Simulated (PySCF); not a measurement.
```yaml
atoms:
  - { symbol: At, position_ang: [0.0000, 0.0000, -1.4475] }
  - { symbol: Pb, position_ang: [0.0000, 0.0000, 1.4615] }
```

Core potentials replace the inner electrons of At and Pb.

All numbers below come from PBE0/def2-SVP, non-relativistic Hamiltonian with scalar-relativistic core potentials where named, at a bond length of 2.909 Å (PySCF 2.14.0).

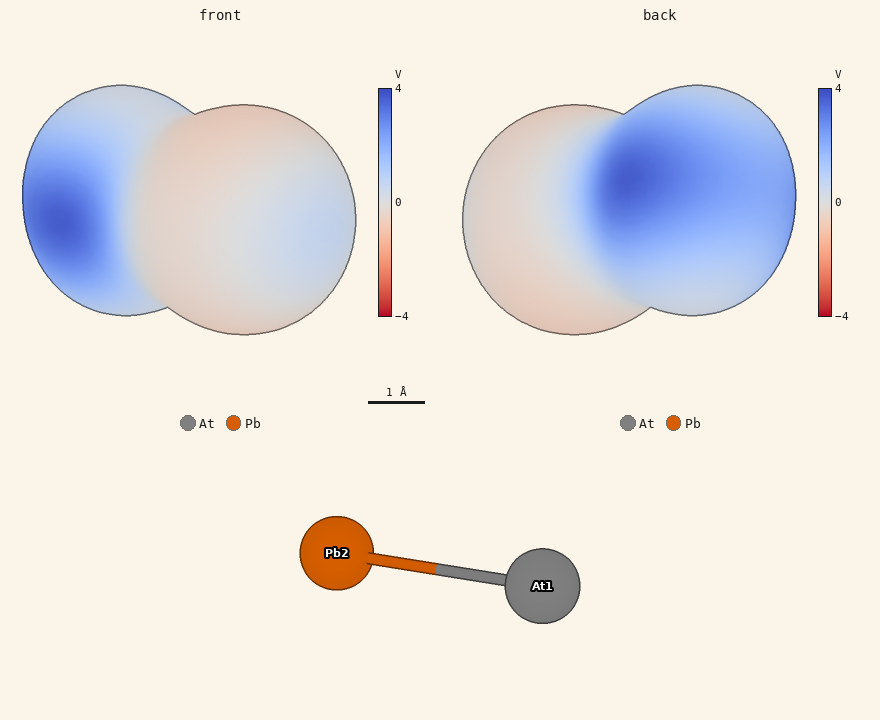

AtPb (doublet). The electrostatic potential painted on the density surface at 0.004 e/bohr³, seen from the front and from behind; the colour scale runs from red (negative) to blue (positive). The bare structure is drawn below in the same view.

Q: Which sites attract a positive test charge, and which a negative one?

A: A positive charge is drawn to the negative regions and a negative charge to the positive ones. The most negative region (about −0.6 V) lies over At1, the most positive (about +3.6 V) over Pb2.
